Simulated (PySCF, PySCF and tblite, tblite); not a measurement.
# C₆H₆Cl₂: telling isomers apart by computed NMR, part 2 of 4

PySCF and tblite. Atoms count from 0.

## (9) Shieldings, isomer B, conformer 2: mPW1PW91/pcSseg-1 in dichloromethane

What the job is given:

```
{"job": {"xc": "mPW1PW91", "basis": "pcSseg-1", "solvent": "dichloromethane", "kind": "nmr", "pop": false}, "charge": 0, "multiplicity": 1}
C      2.089097    -0.913707    -1.704995
C      1.511469    -0.328305    -0.709415
C      0.930716     0.264175     0.299007
C     -0.508488     0.448448     0.444081
C     -1.040082     1.051789     1.505502
C     -1.340845    -0.139651    -0.655348
Cl    -2.898353     0.673603    -0.872099
Cl    -1.630469    -1.872970    -0.295522
H      2.414971    -0.368253    -2.576883
H      2.278805    -1.975393    -1.706549
H      1.536072     0.649147     1.109045
H     -0.419952     1.444229     2.292057
H     -2.102265     1.177479     1.614905
H     -0.821354    -0.111064    -1.615519
```

The log of the run:

```text
coarse grid: 13488 points
cycle   1  E = -1152.3814350391  dE =  1.131e+00  |g| = 4.587e-01  |ddm| = 3.861e+00
cycle   2  E = -1152.3397327769  dE =  4.170e-02  |g| = 6.443e-01  |ddm| = 1.047e+00
cycle   3  E = -1152.4351552294  dE = -9.542e-02  |g| = 9.317e-02  |ddm| = 6.505e-01
cycle   4  E = -1152.4372048234  dE = -2.050e-03  |g| = 3.689e-02  |ddm| = 1.307e-01
cycle   5  E = -1152.4375154002  dE = -3.106e-04  |g| = 1.421e-02  |ddm| = 4.158e-02
cycle   6  E = -1152.4375642438  dE = -4.884e-05  |g| = 2.156e-03  |ddm| = 1.334e-02
cycle   7  E = -1152.4375653116  dE = -1.068e-06  |g| = 8.482e-04  |ddm| = 2.936e-03
final grid: 122976 points
cycle   8  E = -1152.4843710276  dE = -3.636e-05  |g| = 5.127e-03  |ddm| = 4.263e-02
cycle   9  E = -1152.4843709473  dE =  8.024e-08  |g| = 4.883e-03  |ddm| = 9.584e-03
cycle  10  E = -1152.4843766941  dE = -5.747e-06  |g| = 1.189e-03  |ddm| = 5.276e-03
cycle  11  E = -1152.4843770086  dE = -3.145e-07  |g| = 2.174e-04  |ddm| = 1.258e-03
cycle  12  E = -1152.4843770195  dE = -1.090e-08  |g| = 6.727e-05  |ddm| = 2.211e-04
cycle  13  E = -1152.4843770204  dE = -9.045e-10  |g| = 2.920e-05  |ddm| = 8.173e-05
converged SCF energy = -1152.4843770204

GIAO shielding tensors (ppm)
atom      isotropic    diamagn.    paramagn.     s11        s22        s33       span
  0 C      100.142     260.999    -160.857      4.790    125.106    170.528    165.738
  1 C      -35.384     263.945    -299.329    -56.965    -39.851     -9.336     47.629
  2 C       88.417     253.306    -164.889     14.209    107.008    144.032    129.823
  3 C       36.343     259.927    -223.583    -78.214     37.966    149.279    227.493
  4 C       59.333     250.551    -191.219    -44.737     57.622    165.113    209.850
  5 C      102.736     240.596    -137.860     67.819    114.275    126.115     58.296
  6 Cl     700.995    1146.178    -445.183    410.257    673.187   1019.540    609.284
  7 Cl     623.263    1146.645    -523.382    352.029    505.205   1012.556    660.527
  8 H       26.076      28.512      -2.436     23.935     24.530     29.764      5.829
  9 H       26.042      29.164      -3.122     23.829     24.658     29.639      5.810
 10 H       25.376      30.549      -5.174     22.005     26.557     27.565      5.560
 11 H       25.829      30.115      -4.287     23.539     24.689     29.259      5.720
 12 H       25.441      30.022      -4.580     21.690     23.618     31.016      9.327
 13 H       25.131      28.278      -3.147     19.719     24.623     31.052     11.333
```

It took 17 s on 1 thread of AMD EPYC 9R45, shared host.

In short: HOMO -7.03 eV, LUMO -1.23 eV; dipole 2.72 D.

## (10) Single-point energy, isomer B, conformer 2: PBE0/def2-SVP in dichloromethane

The job, as its differences from that of step 9:

```diff
@@ -1,2 +1,2 @@
-{"job": {"xc": "mPW1PW91", "basis": "pcSseg-1", "solvent": "dichloromethane", "kind": "nmr", "pop": false}, "charge": 0, "multiplicity": 1}
+{"job": {"xc": "PBE0", "basis": "def2-SVP", "solvent": "dichloromethane", "kind": "sp"}, "charge": 0, "multiplicity": 1}
 C      2.089097    -0.913707    -1.704995
```

The log of the run:

```text
coarse grid: 13488 points
cycle   1  E = -1151.3412904025  dE =  1.061e+00  |g| = 4.475e-01  |ddm| = 4.293e+00
cycle   2  E = -1151.2961766576  dE =  4.511e-02  |g| = 6.357e-01  |ddm| = 1.184e+00
cycle   3  E = -1151.3931115337  dE = -9.693e-02  |g| = 8.878e-02  |ddm| = 7.442e-01
cycle   4  E = -1151.3950633638  dE = -1.952e-03  |g| = 3.279e-02  |ddm| = 1.354e-01
cycle   5  E = -1151.3953097994  dE = -2.464e-04  |g| = 1.366e-02  |ddm| = 4.206e-02
cycle   6  E = -1151.3953564023  dE = -4.660e-05  |g| = 2.022e-03  |ddm| = 1.490e-02
cycle   7  E = -1151.3953574199  dE = -1.018e-06  |g| = 5.089e-04  |ddm| = 3.030e-03
final grid: 122976 points
cycle   8  E = -1151.5232614245  dE = -3.190e-05  |g| = 5.953e-03  |ddm| = 3.977e-02
cycle   9  E = -1151.5232612218  dE =  2.028e-07  |g| = 6.142e-03  |ddm| = 1.428e-02
cycle  10  E = -1151.5232710560  dE = -9.834e-06  |g| = 1.364e-03  |ddm| = 8.088e-03
cycle  11  E = -1151.5232715208  dE = -4.648e-07  |g| = 1.856e-04  |ddm| = 1.659e-03
cycle  12  E = -1151.5232715279  dE = -7.112e-09  |g| = 8.566e-05  |ddm| = 2.774e-04
cycle  13  E = -1151.5232715297  dE = -1.772e-09  |g| = 2.844e-05  |ddm| = 1.116e-04
cycle  14  E = -1151.5232715299  dE = -2.101e-10  |g| = 6.368e-06  |ddm| = 3.596e-05
converged SCF energy = -1151.5232715299
```

Wall time 7 s (1 thread of AMD EPYC 9R45, shared host).

In short: HOMO -6.90 eV, LUMO -1.05 eV; dipole 2.52 D.

## (11) The ensemble, isomer B: properties at mPW1PW91/pcSseg-1 in dichloromethane

What the job is given:

```
{"job": {"study": "conf", "smiles": "C=C=CC(=C)C(Cl)Cl", "search": {"seed": 2278, "n_embed": 90, "ff_keep": 18, "window": 2.5, "nmax": 4, "temps": [250, 298.15, 350], "t_ref": 298.15, "order": 0.0005}, "level": {"nmr": {"xc": "mPW1PW91", "basis": "pcSseg-1", "solvent": "dichloromethane"}, "sp": {"xc": "PBE0", "basis": "def2-SVP", "solvent": "dichloromethane"}}, "kind": "conf"}, "charge": 0, "multiplicity": 1}
C      2.089097    -0.913707    -1.704995
C      1.511469    -0.328305    -0.709415
C      0.930716     0.264175     0.299007
C     -0.508488     0.448448     0.444081
C     -1.040082     1.051789     1.505502
C     -1.340845    -0.139651    -0.655348
Cl    -2.898353     0.673603    -0.872099
Cl    -1.630469    -1.872970    -0.295522
H      2.414971    -0.368253    -2.576883
H      2.278805    -1.975393    -1.706549
H      1.536072     0.649147     1.109045
H     -0.419952     1.444229     2.292057
H     -2.102265     1.177479     1.614905
H     -0.821354    -0.111064    -1.615519
```

The log of the run:

```text
conformer  sym    E(xTB)   E(DFT)   G(298.15 K)  weight  dipole/D
    1     Cs      0.000    0.000    0.504   0.2992    2.050
    2     C1      0.908    0.279    0.000   0.7008    2.522

mean shielding (ppm) by class
class atoms           250 K   298.15 K      350 K
  0 C  0             99.753     99.772     99.786
  1 C  1             -36.33    -36.283     -36.25
  2 C  2             89.684     89.621     89.577
  3 C  3             36.311     36.313     36.314
  4 C  4             60.315     60.267     60.232
  5 C  5            101.466    101.529    101.573
  6 Cl 6,7          662.132    662.132    662.132
  7 H  8,9           26.076     26.075     26.075
  8 H  10            25.466     25.462     25.459
  9 H  11            25.945     25.939     25.935
 10 H  12            25.652     25.642     25.634
 11 H  13            25.116     25.117     25.118
```

The search (ETKDG, MMFF94s, GFN2-xTB) embedded 90 structures, kept 2 distinct ones after the force field and 2 after xTB; 2 were carried on (window 2.5 kcal/mol at the search's own energies). Energies: PBE0/def2-SVP in dichloromethane with D3(BJ).

Conformer by conformer (298 K):

| no. | group | mirror pair | ΔE xTB | ΔE DFT | ΔG | weight (%) | μ (D) | C1–C2–C3–C5 (°) | C2–C3–C5–Cl6 (°) | A, B, C (GHz) |
| --- | --- | --- | --- | --- | --- | --- | --- | --- | --- | --- |
| 1 | Cs | no | 0.00 | 0.00 | 0.50 | 29.9 | 2.05 | 0 | 61 | 1.42, 1.34, 1.17 |
| 2 | C1 | yes | 0.91 | 0.28 | 0.00 | 70.1 | 2.52 | 2 | -154 | 1.90, 1.00, 0.85 |

Energies in kcal/mol. ΔG holds xTB vibrations and rotation, symmetry numbers and mirror pairs.

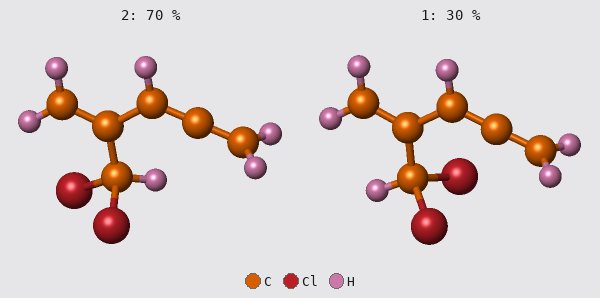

Conformers, most populated first.

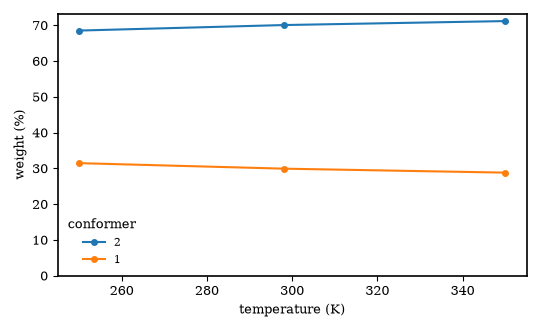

Weights against temperature.

Other ways of weighting, at the same temperature:

| scheme | 2 | 1 | mean μ (D) |
| --- | --- | --- | --- |
| DFT free energy | 70 | 30 | 2.38 |
| DFT energy, symmetry counted | 56 | 44 | 2.31 |
| DFT energy alone | 38 | 62 | 2.23 |
| xTB energy, symmetry counted | 30 | 70 | 2.19 |
| xTB free energy | 45 | 55 | 2.26 |
| lowest conformer only | 100 | 0 | 2.52 |
| equal weights | 50 | 50 | 2.29 |

Shifts against references run at the same level ($^{13}$C TMS 186.9, $^{1}$H TMS 31.74 ppm of shielding), by class of atoms, at 298 K:

| atoms | environment | no. 2 | no. 1 | average |
| --- | --- | --- | --- | --- |
| C1 | central carbon of an allene | 222.2 | 225.2 | 223.1 |
| C3 | fully substituted alkene carbon | 150.5 | 150.6 | 150.5 |
| C4 | terminal =CH2 carbon | 127.5 | 124.4 | 126.6 |
| C2 | terminal carbon of a cumulated C=C=C unit | 98.4 | 94.4 | 97.2 |
| C0 | terminal carbon of a cumulated C=C=C unit | 86.7 | 88.0 | 87.1 |
| C5 | allylic sp3 CH bonded to 2 Cl | 84.1 | 88.2 | 85.3 |
| H13 | hydrogen on an allylic sp3 CH bonded to 2 Cl | 6.61 | 6.66 | 6.63 |
| H10 | hydrogen on a terminal carbon of a cumulated C=C=C unit | 6.37 | 6.08 | 6.28 |
| H12 | hydrogen on a terminal =CH2 carbon | 6.30 | 5.63 | 6.10 |
| H11 | hydrogen on a terminal =CH2 carbon | 5.91 | 5.54 | 5.80 |
| H8, H9 | hydrogen on a terminal carbon of a cumulated C=C=C unit | 5.68 | 5.63 | 5.67 |
| Cl6, Cl7 | chlorine bonded to C | 662 (σ) | 662 (σ) | 662 (σ) |

Effective distances for nuclear Overhauser effects, ⟨r⁻⁶⟩^(−1/6) over all pairs of two classes (Å): H11···H12 1.83; H10···H11 2.42; H12···H13 2.79; H8···H13 3.68; H10···H12 3.71; H10···H13 3.81; H8···H10 3.92; H11···H13 3.98.

## (12) GFN2-xTB relaxation, isomer C, conformer 1

What the job is given:

```
{"job": {"xc": "GFN2-xTB", "basis": "xTB", "kind": "relax"}, "charge": 0, "multiplicity": 1}
C      1.427600     0.507700    -2.028200
C      1.471800     0.490700    -0.702300
Cl     2.956800     0.898700     0.115000
C      0.257000     0.102000     0.177700
C      0.059500    -0.021300     1.521300
C     -1.406900    -0.383900     1.371400
Cl    -1.966000    -1.934300     2.083100
C     -1.151300    -0.324900    -0.147000
H      2.287700     0.783600    -2.622200
H      0.507000     0.252400    -2.556400
H      0.689700     0.127100     2.382500
H     -2.105300     0.381200     1.727800
H     -1.778900     0.409300    -0.668000
H     -1.249300    -1.289100    -0.677000
```

The log of the run:

```text
step      E/eV     max force
  0    -678.36064    2.389
  1    -678.47413    1.020
  2    -678.52206    0.750
  3    -678.55305    0.581
  4    -678.58021    0.342
  5    -678.59276    0.313
  6    -678.60796    0.334
  7    -678.61696    0.283
  8    -678.62273    0.173
  9    -678.62518    0.112
 10    -678.62652    0.099
 11    -678.62763    0.085
 12    -678.62848    0.078
 13    -678.62900    0.064
 14    -678.62940    0.067
 15    -678.62979    0.057
 16    -678.63012    0.054
 17    -678.63034    0.037
 18    -678.63034    0.037
 19    -678.63042    0.026
 20    -678.63056    0.021
 21    -678.63059    0.023
 22    -678.63069    0.019
 23    -678.63075    0.031
 24    -678.63082    0.027
 25    -678.63091    0.026
 26    -678.63100    0.025
 27    -678.63109    0.023
 28    -678.63118    0.024
 29    -678.63128    0.027
 30    -678.63138    0.027
 31    -678.63147    0.028
 32    -678.63154    0.022
 33    -678.63160    0.024
 34    -678.63166    0.028
 35    -678.63172    0.021
 36    -678.63175    0.013
 37    -678.63176    0.011
 38    -678.63177    0.011
 39    -678.63180    0.015
 40    -678.63183    0.018
 41    -678.63186    0.014
 42    -678.63188    0.012
 43    -678.63189    0.009
 44    -678.63190    0.009
 45    -678.63191    0.008
 46    -678.63192    0.009
 47    -678.63193    0.009
 48    -678.63194    0.008
 49    -678.63195    0.006
 50    -678.63196    0.007
 51    -678.63196    0.007
 52    -678.63197    0.006
 53    -678.63198    0.006
 54    -678.63198    0.006
 55    -678.63198    0.006
 56    -678.63199    0.006
 57    -678.63200    0.009
 58    -678.63200    0.008
 59    -678.63201    0.005
 60    -678.63201    0.005
 61    -678.63201    0.006
 62    -678.63202    0.009
 63    -678.63202    0.008
 64    -678.63203    0.005
 65    -678.63203    0.005
 66    -678.63204    0.005
 67    -678.63204    0.005
 68    -678.63204    0.004
```

Gain 0.271 eV; displacement 0.08 Å root mean square.

## (13) Shieldings, isomer C, conformer 1: mPW1PW91/pcSseg-1 in dichloromethane

What the job is given:

```
{"job": {"xc": "mPW1PW91", "basis": "pcSseg-1", "solvent": "dichloromethane", "kind": "nmr", "pop": false}, "charge": 0, "multiplicity": 1}
C      1.370915     0.469094    -1.994886
C      1.397498     0.452248    -0.664554
Cl     2.845778     0.867826     0.197612
C      0.282140     0.103574     0.172320
C      0.077070     0.016188     1.496866
C     -1.368236    -0.343545     1.348322
Cl    -1.820056    -1.947941     1.978540
C     -1.135913    -0.286620    -0.182311
H      2.232151     0.735048    -2.579735
H      0.469787     0.210069    -2.521554
H      0.690486     0.141529     2.367983
H     -2.090269     0.367687     1.748241
H     -1.719581     0.464084    -0.711590
H     -1.232446    -1.249715    -0.677419
```

The log of the run:

```text
coarse grid: 13488 points
cycle   1  E = -1152.4260138820  dE =  1.246e+00  |g| = 3.707e-01  |ddm| = 3.722e+00
cycle   2  E = -1152.4183977602  dE =  7.616e-03  |g| = 4.342e-01  |ddm| = 7.293e-01
cycle   3  E = -1152.4601916157  dE = -4.179e-02  |g| = 8.170e-02  |ddm| = 3.762e-01
cycle   4  E = -1152.4617081455  dE = -1.517e-03  |g| = 3.267e-02  |ddm| = 1.089e-01
cycle   5  E = -1152.4619531891  dE = -2.450e-04  |g| = 9.147e-03  |ddm| = 3.711e-02
cycle   6  E = -1152.4619721391  dE = -1.895e-05  |g| = 2.277e-03  |ddm| = 9.780e-03
cycle   7  E = -1152.4619730277  dE = -8.886e-07  |g| = 1.188e-03  |ddm| = 3.102e-03
final grid: 122976 points
cycle   8  E = -1152.5077594729  dE = -3.631e-05  |g| = 5.653e-03  |ddm| = 3.833e-02
cycle   9  E = -1152.5077566973  dE =  2.776e-06  |g| = 6.291e-03  |ddm| = 1.241e-02
cycle  10  E = -1152.5077666715  dE = -9.974e-06  |g| = 1.175e-03  |ddm| = 6.946e-03
cycle  11  E = -1152.5077669685  dE = -2.970e-07  |g| = 3.089e-04  |ddm| = 1.293e-03
cycle  12  E = -1152.5077669923  dE = -2.385e-08  |g| = 8.012e-05  |ddm| = 3.728e-04
cycle  13  E = -1152.5077669938  dE = -1.410e-09  |g| = 2.489e-05  |ddm| = 9.613e-05
cycle  14  E = -1152.5077669939  dE = -1.337e-10  |g| = 7.794e-06  |ddm| = 2.455e-05
converged SCF energy = -1152.5077669939

GIAO shielding tensors (ppm)
atom      isotropic    diamagn.    paramagn.     s11        s22        s33       span
  0 C       59.469     252.618    -193.150    -43.423     66.547    155.282    198.705
  1 C       41.965     253.531    -211.566    -62.410     75.966    112.338    174.748
  2 Cl     740.889    1146.490    -405.601    527.596    681.828   1013.244    485.648
  3 C       33.416     255.717    -222.301    -73.181     38.436    134.993    208.174
  4 C       42.428     248.087    -205.659    -47.509     34.880    139.912    187.421
  5 C      129.746     252.725    -122.980     97.877    123.476    167.885     70.008
  6 Cl     805.119    1145.924    -340.805    644.016    703.954   1067.386    423.370
  7 C      141.372     244.486    -103.114    121.128    142.441    160.547     39.419
  8 H       25.778      27.934      -2.156     22.997     23.843     30.494      7.496
  9 H       25.722      30.924      -5.202     22.936     23.962     30.266      7.330
 10 H       25.218      32.274      -7.056     22.628     25.302     27.725      5.098
 11 H       26.833      28.867      -2.034     21.175     26.551     32.772     11.596
 12 H       28.291      29.038      -0.747     24.903     27.201     32.770      7.867
 13 H       28.919      28.557       0.362     25.174     29.308     32.273      7.099
```

Wall time 19 s (1 thread of AMD EPYC 9R45, shared host).

This run: HOMO -7.13 eV, LUMO -1.53 eV; dipole 3.04 D.

## (14) Single-point energy, isomer C, conformer 1: PBE0/def2-SVP in dichloromethane

The job, as its differences from that of step 13:

```diff
@@ -1,2 +1,2 @@
-{"job": {"xc": "mPW1PW91", "basis": "pcSseg-1", "solvent": "dichloromethane", "kind": "nmr", "pop": false}, "charge": 0, "multiplicity": 1}
+{"job": {"xc": "PBE0", "basis": "def2-SVP", "solvent": "dichloromethane", "kind": "sp"}, "charge": 0, "multiplicity": 1}
 C      1.370915     0.469094    -1.994886
```

The log of the run:

```text
coarse grid: 13488 points
cycle   1  E = -1151.3898657736  dE =  1.173e+00  |g| = 3.556e-01  |ddm| = 4.429e+00
cycle   2  E = -1151.3813379922  dE =  8.528e-03  |g| = 4.172e-01  |ddm| = 8.371e-01
cycle   3  E = -1151.4218915199  dE = -4.055e-02  |g| = 8.015e-02  |ddm| = 4.490e-01
cycle   4  E = -1151.4234386519  dE = -1.547e-03  |g| = 2.740e-02  |ddm| = 1.179e-01
cycle   5  E = -1151.4236149907  dE = -1.763e-04  |g| = 9.190e-03  |ddm| = 3.712e-02
cycle   6  E = -1151.4236351210  dE = -2.013e-05  |g| = 1.897e-03  |ddm| = 1.207e-02
cycle   7  E = -1151.4236358974  dE = -7.764e-07  |g| = 7.874e-04  |ddm| = 2.972e-03
final grid: 122976 points
cycle   8  E = -1151.5501073571  dE = -2.766e-05  |g| = 6.505e-03  |ddm| = 3.878e-02
cycle   9  E = -1151.5501046116  dE =  2.745e-06  |g| = 7.311e-03  |ddm| = 1.765e-02
cycle  10  E = -1151.5501189676  dE = -1.436e-05  |g| = 9.953e-04  |ddm| = 9.822e-03
cycle  11  E = -1151.5501192093  dE = -2.417e-07  |g| = 2.382e-04  |ddm| = 1.361e-03
cycle  12  E = -1151.5501192243  dE = -1.496e-08  |g| = 6.311e-05  |ddm| = 3.671e-04
cycle  13  E = -1151.5501192252  dE = -9.284e-10  |g| = 2.253e-05  |ddm| = 9.017e-05
converged SCF energy = -1151.5501192252
```

Run time: 6.9 s. Hardware: 1 thread of AMD EPYC 9R45, shared host.

Key values: HOMO -6.98 eV, LUMO -1.37 eV; dipole 2.72 D.

## (15) Averages, isomer C: properties at mPW1PW91/pcSseg-1 in dichloromethane

What the job is given:

```
{"job": {"study": "conf", "smiles": "C=C(Cl)C1=C[C@H](Cl)C1", "search": {"seed": 2278, "n_embed": 90, "ff_keep": 18, "window": 2.5, "nmax": 4, "temps": [250, 298.15, 350], "t_ref": 298.15, "order": 0.0005}, "level": {"nmr": {"xc": "mPW1PW91", "basis": "pcSseg-1", "solvent": "dichloromethane"}, "sp": {"xc": "PBE0", "basis": "def2-SVP", "solvent": "dichloromethane"}}, "kind": "conf"}, "charge": 0, "multiplicity": 1}
C      1.370915     0.469094    -1.994886
C      1.397498     0.452248    -0.664554
Cl     2.845778     0.867826     0.197612
C      0.282140     0.103574     0.172320
C      0.077070     0.016188     1.496866
C     -1.368236    -0.343545     1.348322
Cl    -1.820056    -1.947941     1.978540
C     -1.135913    -0.286620    -0.182311
H      2.232151     0.735048    -2.579735
H      0.469787     0.210069    -2.521554
H      0.690486     0.141529     2.367983
H     -2.090269     0.367687     1.748241
H     -1.719581     0.464084    -0.711590
H     -1.232446    -1.249715    -0.677419
```

The log of the run:

```text
conformer  sym    E(xTB)   E(DFT)   G(298.15 K)  weight  dipole/D
    1     C1      0.000    0.000    0.000   1.0000    2.724

mean shielding (ppm) by class
class atoms           250 K   298.15 K      350 K
  0 C  0             59.469     59.469     59.469
  1 C  1             41.965     41.965     41.965
  2 Cl 2            740.889    740.889    740.889
  3 C  3             33.416     33.416     33.416
  4 C  4             42.428     42.428     42.428
  5 C  5            129.746    129.746    129.746
  6 Cl 6            805.119    805.119    805.119
  7 C  7            141.372    141.372    141.372
  8 H  8             25.778     25.778     25.778
  9 H  9             25.721     25.721     25.721
 10 H  10            25.218     25.218     25.218
 11 H  11            26.833     26.833     26.833
 12 H  12            28.291     28.291     28.291
 13 H  13            28.919     28.919     28.919
```

The search (ETKDG, MMFF94s, GFN2-xTB) embedded 90 structures, kept 1 distinct ones after the force field and 1 after xTB; 1 was carried on (window 2.5 kcal/mol at the search's own energies). Energies: PBE0/def2-SVP in dichloromethane with D3(BJ).

The conformers at 298 K:

| no. | group | mirror pair | ΔE xTB | ΔE DFT | ΔG | weight (%) | μ (D) | Cl2–C1–C3–C7 (°) | A, B, C (GHz) |
| --- | --- | --- | --- | --- | --- | --- | --- | --- | --- |
| 1 | C1 | no | 0.00 | 0.00 | 0.00 | 100.0 | 2.72 | 179 | 3.51, 0.67, 0.59 |

Energies in kcal/mol. ΔG holds xTB vibrations and rotation, symmetry numbers and mirror pairs.

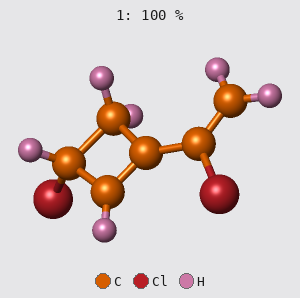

The one conformer.

Shifts against references run at the same level ($^{13}$C TMS 186.9, $^{1}$H TMS 31.74 ppm of shielding), by class of atoms, at 298 K:

| atoms | environment | average |
| --- | --- | --- |
| C3 | fully substituted alkene carbon | 153.4 |
| C1 | fully substituted alkene carbon | 144.9 |
| C4 | alkene CH | 144.4 |
| C0 | terminal =CH2 carbon | 127.4 |
| C5 | allylic sp3 CH bonded to Cl | 57.1 |
| C7 | allylic sp3 CH2 | 45.5 |
| H10 | hydrogen on an alkene CH | 6.52 |
| H9 | hydrogen on a terminal =CH2 carbon | 6.02 |
| H8 | hydrogen on a terminal =CH2 carbon | 5.96 |
| H11 | hydrogen on an allylic sp3 CH bonded to Cl | 4.91 |
| H12 | hydrogen on an allylic sp3 CH2 | 3.45 |
| H13 | hydrogen on an allylic sp3 CH2 | 2.82 |
| Cl2 | chlorine bonded to C | 741 (σ) |
| Cl6 | chlorine bonded to C | 805 (σ) |

Effective distances for nuclear Overhauser effects, ⟨r⁻⁶⟩^(−1/6) over all pairs of two classes (Å): H12···H13 1.78; H8···H9 1.84; H11···H12 2.49; H9···H12 2.85; H10···H11 2.86; H9···H13 2.90; H11···H13 3.04; H10···H13 3.86.

(Continued in part 3 of 4.)
